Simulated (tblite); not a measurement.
Polarizability calculation, with input and output: C2H6ClSi

C2H6ClSi, multiplicity 2, SMILES [CH2][SiH](C)Cl, computed with GFN1-xTB, U-SCC (tblite 0.8.0).

The geometry comes from this level: GFN2-xTB.

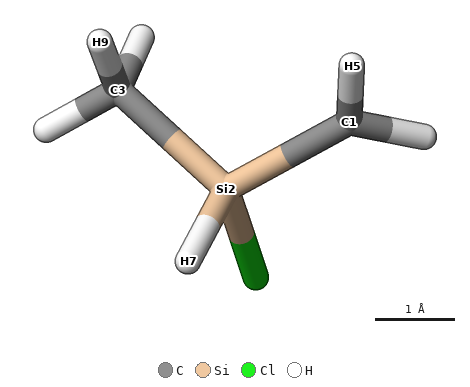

Figure 1. The structure (stick view, seen at a tilt; atoms are numbered from 1 in the order of the input).

## Input (run.py)
```python
# GFN1-xTB finite-field polarizability
import json
import numpy as np
from tblite.interface import Calculator
from tblite.library import ffi
from tblite.interface import symbols_to_numbers

symbols = list(map(str, np.loadtxt("start.xyz", skiprows=2, usecols=0, dtype=str, ndmin=1)))
numbers = np.array(symbols_to_numbers(symbols))
positions = np.loadtxt("start.xyz", skiprows=2, usecols=(1, 2, 3), ndmin=2) / 0.5291772

def dipole(field):
    calc = Calculator("GFN1-xTB", numbers, positions, charge=0, uhf=1)
    calc.set("verbosity", 0)
    calc.set("accuracy", 0.01)
    calc.add("spin-polarization", 1.0)
    calc.add("electric-field", ffi.new("double[3]", list(field)))
    return calc.singlepoint()

F = 0.001  # field step, atomic units
res = dipole([0.0, 0.0, 0.0])
alpha = np.array([(dipole(F * v).get('dipole') - dipole(-F * v).get('dipole')) / (2 * F) for v in np.eye(3)])
print(f"E = {res.get('energy'):.8f} Eh")
print("polarizability tensor (bohr^3)")
for row in alpha:
    print("".join(f"{v:12.4f}" for v in row))
w = np.linalg.eigvalsh((alpha + alpha.T) / 2)
print("principal values", np.round(w, 3), " isotropic %.3f" % w.mean())
out = {k: np.asarray(res.get(k)).tolist() for k in ("energy", "gradient", "charges", "dipole", "orbital-energies", "orbital-occupations")}
out.update(symbols=symbols, positions=(positions * 0.529177210903).tolist(), alpha=alpha.tolist())
json.dump(out, open("results.json", "w"))
```

## File start.xyz
```
10

C     -1.070630     1.351270    -0.247530
Si    -0.094630    -0.155300    -0.668430
C      0.965160    -0.727780     0.809790
Cl    -1.384670    -1.645460    -1.163200
H     -0.611100     2.246790     0.128640
H     -2.139030     1.406990    -0.365860
H      0.782200     0.056880    -1.827180
H      0.350580    -0.952190     1.676950
H      1.674510     0.042310     1.094770
H      1.527620    -1.623520     0.562060
```

Launched with:
```bash
python run.py
```

## Output
```
E = -13.57660438 Eh
polarizability tensor (bohr^3)
     61.6731     -1.1162      4.6951
     -1.1161     64.5959      1.8050
      4.6940      1.8074     53.9395
principal values [51.387 63.838 64.984]  isotropic 60.070
```

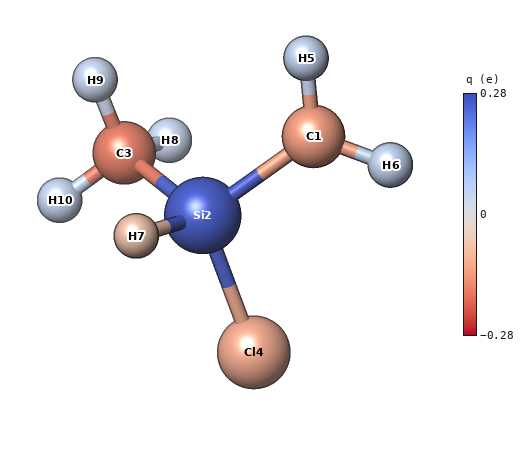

Figure 2. Mulliken charges, as the colour of each atom (ball-and-stick view, seen at a tilt; atoms are numbered from 1 in the order of the input). By element: C −0.19 to −0.13, Si +0.26, Cl −0.12 and H −0.06 to +0.05 e.

## Results in brief

- outcome: converged
- total energy: −13.576604 hartree
- basis functions: 38
- largest force: 0.706 eV/Å
- dipole moment: 2.07 D
- hardware: 1 thread of Intel Xeon @ 2.50GHz (Skylake/Cascade Lake), 189 GiB of memory available, shared host
- wall time: 0.55 s
- peak memory: 0.067 GiB
